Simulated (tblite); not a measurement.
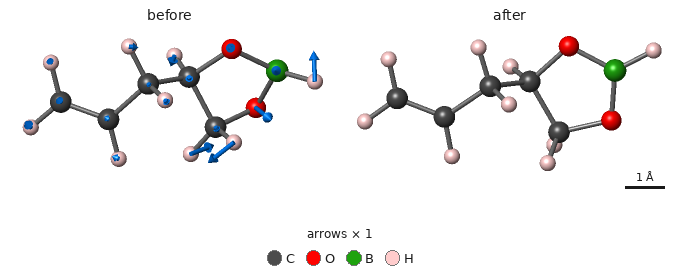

The structure of C5H9BO2 before (left) and after (right) a relaxation, at one scale. The blue arrows give the displacements, at their true length.

The picture is a ball-and-stick view, seen at a tilt.

Computed with GFN2-xTB geometry optimisation, gas phase (tblite 0.8.0). 

### Summarise the run.

An O atom moves most after the best rigid fit: 1.04 Å. By element the largest moves are O 1.04 Å, H 0.94 Å, B 0.31 Å, C 0.21 Å. Some distances before and after: B–O 1.481 → 1.357 Å, B–O 1.462 → 1.356 Å, C–C 1.494 → 1.535 Å, B–H 1.197 → 1.160 Å. Among the angles between lasting bonds that change: C–O–B 98.4° → 108.6°, O–B–O 104.1° → 113.1°, H–C–H 115.2° → 109.2°. The energy falls by 40.6 kcal/mol in 91 geometry steps.

The GFN2-xTB geometry optimisation behind this (17 atoms in its input) took 0.86 s of wall time on one thread of Arm Neoverse N1, with a peak memory of 0.18 GiB. The host was shared with other jobs, which can slow a run.
